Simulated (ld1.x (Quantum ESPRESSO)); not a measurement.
# W: generating and testing a TM potential, part 2 of 2

Aim: build the potential from the settings below, then test how well it stands in for the atom: other configurations, scattering, ghost states and the plane-wave cutoff that it needs.

ld1.x (Quantum ESPRESSO) 7.5; PBE, scalar-relativistic. The steps go on from the part before.

### 3 Transferability test

W.test.in

```
 &input
   title='W', zed=74., rel=1, dft='PBE', iswitch=2,
   config='[Xe] 4f14 5d4 6s1 6p0'
 /
 &test
   file_pseudo='W.UPF', nconf=8,
   configts(1)='4f14 5d4 6s1 6p0',
   configts(2)='4f14 5d4 6s2 6p0',
   configts(3)='4f14 5d4 6s0 6p0',
   configts(4)='4f14 5d3 6s0 6p0',
   configts(5)='4f14 5d4 6s1 6p1',
   configts(6)='4f13 5d5 6s1 6p0',
   configts(7)='4f13 5d4 6s2 6p0',
   configts(8)='4f14 5d2 6s0 6p0'
 /
```

Started as:

```sh
$ ld1.x < W.test.in > W.test.out
```

W.test.out, the pseudopotential blocks, each with the warnings that came before it:

```text
     ---------------------- Testing the pseudopotential ----------------------

     W
     scalar relativistic calculation

     atomic number is 74.00   valence charge is 20.00
     dft =PBE   lsd =0 sic =0 latt =0  beta=0.20 tr2=1.0E-14
     mesh =1273 r(mesh) =  99.08072 xmin = -7.00 dx = 0.01250

     n l     nl             e AE (Ry)        e PS (Ry)    De AE-PS (Ry)
     4 3     4F   1(14.00)       -2.99068       -2.99070        0.00001
     3 2     5D   1( 4.00)       -0.86192       -0.86193        0.00000
     1 0     6S   1( 1.00)       -0.89530       -0.89529       -0.00000
     2 1     6P   1( 0.00)       -0.50053       -0.50053        0.00000

     eps = 3.6E-15  iter = 24

     Etot =  -32284.383265 Ry,  -16142.191633 Ha, -439251.411371 eV
     Etotps =  -493.451986 Ry,    -246.725993 Ha,   -6713.756299 eV

     Ekin =     746.652070 Ry,     373.326035 Ha,   10158.718930 eV
     Encl =    -700.818912 Ry,    -350.409456 Ha,   -9535.127046 eV
     Ehrt =     365.896469 Ry,     182.948234 Ha,    4978.275069 eV
     Ecxc =    -152.709152 Ry,     -76.354576 Ha,   -2077.713862 eV
     (Ecc =     -86.577051 Ry,     -43.288525 Ha,   -1177.940782 eV)
     Epseu=    -752.472461 Ry,    -376.236231 Ha,  -10237.909390 eV

     ---------------------- End of pseudopotential test ----------------------

     Warning: n=4, l=3 expected 0 nodes, found 1
     ---------------------- Testing the pseudopotential ----------------------

     W
     scalar relativistic calculation

     atomic number is 74.00   valence charge is 20.00
     dft =PBE   lsd =0 sic =0 latt =0  beta=0.20 tr2=1.0E-14
     mesh =1273 r(mesh) =  99.08072 xmin = -7.00 dx = 0.01250

     n l     nl             e AE (Ry)        e PS (Ry)    De AE-PS (Ry)
     4 3     4F   1(14.00)       -2.44067       -2.45018        0.00952  !
     3 2     5D   1( 4.00)       -0.32927       -0.33023        0.00095
     1 0     6S   1( 2.00)       -0.41988       -0.41950       -0.00037
     2 1     6P   1( 0.00)       -0.10005       -0.09982       -0.00023

     eps = 7.9E-16  iter = 20

     Etot =  -32285.036163 Ry,  -16142.518081 Ha, -439260.294494 eV
     Etotps =  -494.104885 Ry,    -247.052442 Ha,   -6722.639433 eV
     dEtot_ae =      -0.652898 Ry
     dEtot_ps =      -0.652898 Ry,   Delta E=       0.000001 Ry

     Ekin =     746.265435 Ry,     373.132718 Ha,   10153.458497 eV
     Encl =    -712.049021 Ry,    -356.024511 Ha,   -9687.920472 eV
     Ehrt =     376.425434 Ry,     188.212717 Ha,    5121.528945 eV
     Ecxc =    -153.066973 Ry,     -76.533486 Ha,   -2082.582259 eV
     (Ecc =     -86.577051 Ry,     -43.288525 Ha,   -1177.940782 eV)
     Epseu=    -751.679760 Ry,    -375.839880 Ha,  -10227.124144 eV

     ---------------------- End of pseudopotential test ----------------------

     BEWARE! Errors in PS-KS equations
     ---------------------- Testing the pseudopotential ----------------------

     W
     scalar relativistic calculation

     atomic number is 74.00   valence charge is 20.00
     dft =PBE   lsd =0 sic =0 latt =0  beta=0.20 tr2=1.0E-14
     mesh =1273 r(mesh) =  99.08072 xmin = -7.00 dx = 0.01250

     n l     nl             e AE (Ry)        e PS (Ry)    De AE-PS (Ry)
     4 3     4F   1(14.00)       -3.62288       -3.62086       -0.00202
     3 2     5D   1( 4.00)       -1.46122       -1.46310        0.00188
     1 0     6S   1( 0.00)       -1.41739       -1.41952        0.00213
     2 1     6P   1( 0.00)       -0.95514       -0.95648        0.00135

     eps = 1.4E-15  iter =  9

     Etot =  -32283.230847 Ry,  -16141.615423 Ha, -439235.731921 eV
     Etotps =  -492.298400 Ry,    -246.149200 Ha,   -6698.060958 eV
     dEtot_ae =       1.152418 Ry
     dEtot_ps =       1.153586 Ry,   Delta E=      -0.001168 Ry

     Ekin =     747.108189 Ry,     373.554095 Ha,   10164.924753 eV
     Encl =    -687.923373 Ry,    -343.961687 Ha,   -9359.674310 eV
     Ehrt =     354.289926 Ry,     177.144963 Ha,    4820.360004 eV
     Ecxc =    -152.303923 Ry,     -76.151962 Ha,   -2072.200444 eV
     (Ecc =     -86.577051 Ry,     -43.288525 Ha,   -1177.940782 eV)
     Epseu=    -753.469218 Ry,    -376.734609 Ha,  -10251.470961 eV

     ---------------------- End of pseudopotential test ----------------------

     BEWARE! Errors in PS-KS equations
     ---------------------- Testing the pseudopotential ----------------------

     W
     scalar relativistic calculation

     atomic number is 74.00   valence charge is 20.00
     dft =PBE   lsd =0 sic =0 latt =0  beta=0.20 tr2=1.0E-14
     mesh =1273 r(mesh) =  99.08072 xmin = -7.00 dx = 0.01250

     n l     nl             e AE (Ry)        e PS (Ry)    De AE-PS (Ry)
     4 3     4F   1(14.00)       -4.57592       -4.63287        0.05695  !
     3 2     5D   1( 3.00)       -2.28639       -2.30832        0.02193  !
     1 0     6S   1( 0.00)       -2.08186       -2.09583        0.01397  !
     2 1     6P   1( 0.00)       -1.53018       -1.53227        0.00209

     eps = 9.2E-15  iter =  9

     Etot =  -32281.365306 Ry,  -16140.682653 Ha, -439210.349951 eV
     Etotps =  -490.421645 Ry,    -245.210822 Ha,   -6672.526399 eV
     dEtot_ae =       3.017959 Ry
     dEtot_ps =       3.030342 Ry,   Delta E=      -0.012383 Ry

     Ekin =     745.559579 Ry,     372.779790 Ha,   10143.854843 eV
     Encl =    -669.879030 Ry,    -334.939515 Ha,   -9114.168511 eV
     Ehrt =     337.024544 Ry,     168.512272 Ha,    4585.452514 eV
     Ecxc =    -151.411492 Ry,     -75.705746 Ha,   -2060.058290 eV
     (Ecc =     -86.577051 Ry,     -43.288525 Ha,   -1177.940782 eV)
     Epseu=    -751.715246 Ry,    -375.857623 Ha,  -10227.606956 eV

     ---------------------- End of pseudopotential test ----------------------

     ---------------------- Testing the pseudopotential ----------------------

     W
     scalar relativistic calculation

     atomic number is 74.00   valence charge is 20.00
     dft =PBE   lsd =0 sic =0 latt =0  beta=0.20 tr2=1.0E-14
     mesh =1273 r(mesh) =  99.08072 xmin = -7.00 dx = 0.01250

     n l     nl             e AE (Ry)        e PS (Ry)    De AE-PS (Ry)
     4 3     4F   1(14.00)       -2.55827       -2.57238        0.01412  !
     3 2     5D   1( 4.00)       -0.43350       -0.43622        0.00272
     1 0     6S   1( 1.00)       -0.49664       -0.49663       -0.00001
     2 1     6P   1( 1.00)       -0.15553       -0.15515       -0.00038

     eps = 1.4E-16  iter = 25

     Etot =  -32284.705784 Ry,  -16142.352892 Ha, -439255.799470 eV
     Etotps =  -493.774347 Ry,    -246.887173 Ha,   -6718.142235 eV
     dEtot_ae =      -0.322519 Ry
     dEtot_ps =      -0.322360 Ry,   Delta E=      -0.000159 Ry

     Ekin =     746.716285 Ry,     373.358142 Ha,   10159.592622 eV
     Encl =    -709.484246 Ry,    -354.742123 Ha,   -9653.024932 eV
     Ehrt =     374.104290 Ry,     187.052145 Ha,    5089.948171 eV
     Ecxc =    -152.934346 Ry,     -76.467173 Ha,   -2080.777774 eV
     (Ecc =     -86.577051 Ry,     -43.288525 Ha,   -1177.940782 eV)
     Epseu=    -752.176330 Ry,    -376.088165 Ha,  -10233.880322 eV

     ---------------------- End of pseudopotential test ----------------------

     BEWARE! Errors in PS-KS equations
     ---------------------- Testing the pseudopotential ----------------------

     W
     scalar relativistic calculation

     atomic number is 74.00   valence charge is 20.00
     dft =PBE   lsd =0 sic =0 latt =0  beta=0.20 tr2=1.0E-14
     mesh =1273 r(mesh) =  99.08072 xmin = -7.00 dx = 0.01250

     n l     nl             e AE (Ry)        e PS (Ry)    De AE-PS (Ry)
     4 3     4F   1(13.00)       -3.66557       -3.99801        0.33245  !
     3 2     5D   1( 5.00)       -0.95612       -0.97324        0.01711  !
     1 0     6S   1( 1.00)       -0.91789       -0.91756       -0.00033
     2 1     6P   1( 0.00)       -0.50846       -0.49195       -0.01651  !

     eps = 2.8E-15  iter = 12

     Etot =  -32281.962808 Ry,  -16140.981404 Ha, -439218.479372 eV
     Etotps =  -490.874802 Ry,    -245.437401 Ha,   -6678.691918 eV
     dEtot_ae =       2.420457 Ry
     dEtot_ps =       2.577184 Ry,   Delta E=      -0.156727 Ry

     Ekin =     711.243098 Ry,     355.621549 Ha,    9676.955332 eV
     Encl =    -686.301565 Ry,    -343.150782 Ha,   -9337.608478 eV
     Ehrt =     351.514129 Ry,     175.757065 Ha,    4782.593369 eV
     Ecxc =    -150.452661 Ry,     -75.226331 Ha,   -2047.012737 eV
     (Ecc =     -86.577051 Ry,     -43.288525 Ha,   -1177.940782 eV)
     Epseu=    -716.877804 Ry,    -358.438902 Ha,   -9753.619404 eV

     ---------------------- End of pseudopotential test ----------------------

     BEWARE! Errors in PS-KS equations
     ---------------------- Testing the pseudopotential ----------------------

     W
     scalar relativistic calculation

     atomic number is 74.00   valence charge is 20.00
     dft =PBE   lsd =0 sic =0 latt =0  beta=0.20 tr2=1.0E-14
     mesh =1273 r(mesh) =  99.08072 xmin = -7.00 dx = 0.01250

     n l     nl             e AE (Ry)        e PS (Ry)    De AE-PS (Ry)
     4 3     4F   1(13.00)       -3.88534       -4.19761        0.31227  !
     3 2     5D   1( 4.00)       -1.09855       -1.10747        0.00892  !
     1 0     6S   1( 2.00)       -0.99181       -0.99076       -0.00105
     2 1     6P   1( 0.00)       -0.55333       -0.52887       -0.02446  !

     eps = 6.4E-15  iter = 23

     Etot =  -32281.890695 Ry,  -16140.945347 Ha, -439217.498222 eV
     Etotps =  -490.788394 Ry,    -245.394197 Ha,   -6677.516276 eV
     dEtot_ae =       2.492570 Ry
     dEtot_ps =       2.663593 Ry,   Delta E=      -0.171022 Ry

     Ekin =     708.652115 Ry,     354.326058 Ha,    9641.703213 eV
     Encl =    -683.907407 Ry,    -341.953704 Ha,   -9305.034306 eV
     Ehrt =     348.191246 Ry,     174.095623 Ha,    4737.383239 eV
     Ecxc =    -150.203850 Ry,     -75.101925 Ha,   -2043.627492 eV
     (Ecc =     -86.577051 Ry,     -43.288525 Ha,   -1177.940782 eV)
     Epseu=    -713.520498 Ry,    -356.760249 Ha,   -9707.940931 eV

     ---------------------- End of pseudopotential test ----------------------

     ---------------------- Testing the pseudopotential ----------------------

     W
     scalar relativistic calculation

     atomic number is 74.00   valence charge is 20.00
     dft =PBE   lsd =0 sic =0 latt =0  beta=0.20 tr2=1.0E-14
     mesh =1273 r(mesh) =  99.08072 xmin = -7.00 dx = 0.01250

     n l     nl             e AE (Ry)        e PS (Ry)    De AE-PS (Ry)
     4 3     4F   1(14.00)       -5.63867       -5.77346        0.13479  !
     3 2     5D   1( 2.00)       -3.19760       -3.24895        0.05135  !
     1 0     6S   1( 0.00)       -2.80919       -2.85629        0.04711  !
     2 1     6P   1( 0.00)       -2.17107       -2.17968        0.00861  !

     eps = 9.2E-15  iter =  7

     Etot =  -32278.630320 Ry,  -16139.315160 Ha, -439173.138560 eV
     Etotps =  -487.650015 Ry,    -243.825007 Ha,   -6634.816451 eV
     dEtot_ae =       5.752945 Ry
     dEtot_ps =       5.801972 Ry,   Delta E=      -0.049026 Ry

     Ekin =     743.520269 Ry,     371.760134 Ha,   10116.108607 eV
     Encl =    -650.168338 Ry,    -325.084169 Ha,   -8845.990878 eV
     Ehrt =     318.571055 Ry,     159.285528 Ha,    4334.380017 eV
     Ecxc =    -150.367557 Ry,     -75.183779 Ha,   -2045.854839 eV
     (Ecc =     -86.577051 Ry,     -43.288525 Ha,   -1177.940782 eV)
     Epseu=    -749.205444 Ry,    -374.602722 Ha,  -10193.459357 eV

     ---------------------- End of pseudopotential test ----------------------
```

4 tests gave no usable energy difference (4f14 5d4 6s0 6p0; 4f14 5d3 6s0 6p0; 4f13 5d5 6s1 6p0; 4f13 5d4 6s2 6p0).

Excitation and ionisation energies from 4f14 5d4 6s1 6p0, with the error of the potential. A star marks tests that logged a warning.

```csv
valence configuration,charge,ΔE all-electron (eV),error AE − PS (meV)
4f14 5d4 6s2 6p0 *,0,-8.883,0.0
4f14 5d4 6s1 6p1,0,-4.388,-2.2
4f14 5d2 6s0 6p0,+4,78.273,-667
```

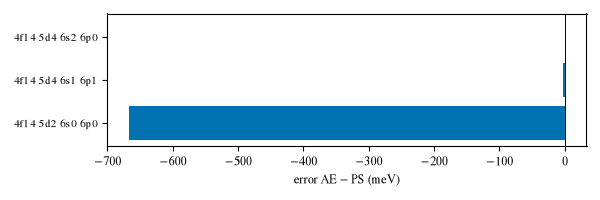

Error of the potential in each test configuration.

### 4 Logarithmic derivatives

Taken from the files of the generation run. The phase is arctan(r·u′/u) with u = r·R, unwrapped, with energies in Ry. A pole is an energy at which the radial function vanishes at the test radius. The pseudo phase is shifted by a multiple of π to meet the all-electron one at the reference energy. Levels narrower than the energy grid can be missing from the poles. The last column is the largest difference on the grid between −1 and +1 Ry.

```tsv
channel	radius (bohr)	reference (Ry)	poles AE	poles PS	window around the reference with phases within 0.05 rad (Ry)	largest difference near zero (rad)
s	3.63	-0.90	-0.33, 3.95	-0.35, 1.68	below 0.4	1.103
p	3.63	-0.50	-3.73, 0.58	0.54, 4.36	-3.7 to 1.5	0.019
d	3.63	-0.86	-0.74, 2.27	-0.74, 2.55	below 0.3	0.223
f	3.63	-2.99	-2.99, 1.56, 4.98	-2.99, 2.22	below 0.0	0.533
```

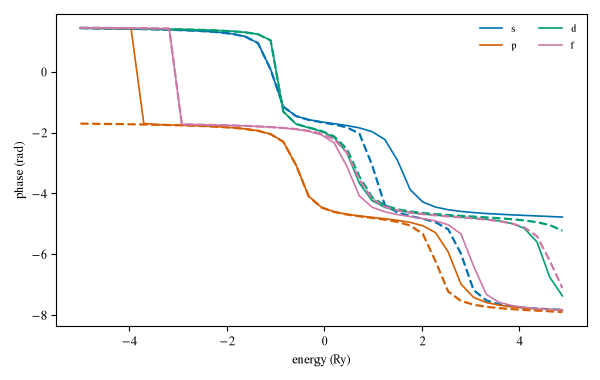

Phases by channel: all-electron solid, pseudo dashed.

### 5 Plane-wave convergence, by spherical Bessel functions

A separate test, outside the generator: the pseudo-atom's Hamiltonian at the reference potential is diagonalised in spherical Bessel functions j_l(qr) that vanish at 20 bohr, with q² up to the cutoff.

All-electron valence levels (Ry): 6p -0.5005, 5d -0.8619, 4f -2.9907, 6s -0.8953. The lowest levels of each channel (Ry) by cutoff; the last column sums, over occupied levels, occupation times the distance from the level at 400 Ry. A positive value at high cutoff is not a bound level.

| cutoff (Ry) | p #1 | d #1 | f #1 | s #1 | Σ f·Δε (mRy) |
| --- | --- | --- | --- | --- | --- |
| 8 | -0.5003 | -0.4909 | -0.0615 | -0.8588 | 42516.0 |
| 18 | -0.5005 | -0.8273 | -0.0616 | -0.8920 | 41136.9 |
| 35 | -0.5005 | -0.8618 | -0.0616 | -0.8946 | 40995.8 |
| 55 | -0.5005 | -0.8619 | -0.0616 | -0.8951 | 40995.0 |
| 90 | -0.5005 | -0.8619 | -0.0616 | -0.8953 | 40994.7 |
| 140 | -0.5005 | -0.8619 | -0.0617 | -0.8953 | 40993.8 |
| 230 | -0.5005 | -0.8619 | -2.6444 | -0.8953 | 4835.9 |
| 400 | -0.5005 | -0.8619 | -2.9898 | -0.8953 | 0.0 |

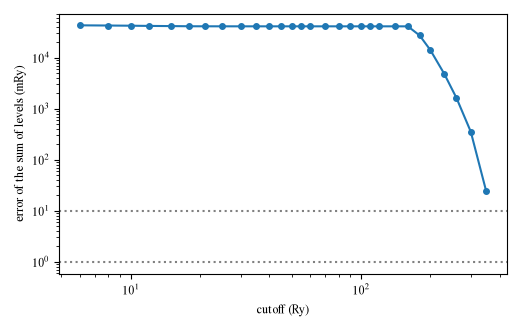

Occupation-weighted error of the valence levels against the cutoff; the dotted lines mark 10 and 1 mRy.

The sum stays within 10 mRy only somewhere over 300 Ry and within 1 mRy only somewhere over 300 Ry. The sum leaves out empty levels, which can need more. Ghost test: no level below the all-electron spectrum of its channel (p, d, f, s tested).

### 6 Summary of results

What follows sums up all 2 parts.

| quantity | value |
| --- | --- |
| cutoffs for 10 and 1 mRy, occupied levels | over 300 Ry and over 300 Ry |
| bound ghosts | none found |
| largest test error (AE − PS) | -667 meV, for 4f14 5d2 6s0 6p0 (4 tests unsolved) |
| largest phase difference near zero energy, channels read | 1.103 rad |

**Reading.** By total energies transferability is poor: the largest error is 667 meV on 78.3 eV, for 4f14 5d2 6s0 6p0. That test lies far up in energy; among those under 40 eV, nearer to bonding, the largest error is 2.2 meV. Of the tests 4 gave no usable energy difference, which is a warning in itself. By its cutoff, over 300 Ry for the looser tolerance, it is very hard. The slowest occupied level is 4f: taken alone it needs over 300 Ry to come within 1 mRy, against 35 Ry for 6s. No bound ghost shows below the valence levels. Of the channels read, s scatters worst near zero energy, by up to 1.10 rad. In the s channel the atom's pole at 3.95 Ry sits lower, at 1.68 Ry, in the pseudo curve. These are tests on the free atom; a crystal test is still owed.

Time and hardware: the run behind this took 3.5 s of wall time on one thread of Intel Xeon Platinum 8488C. The machine was shared with other jobs.
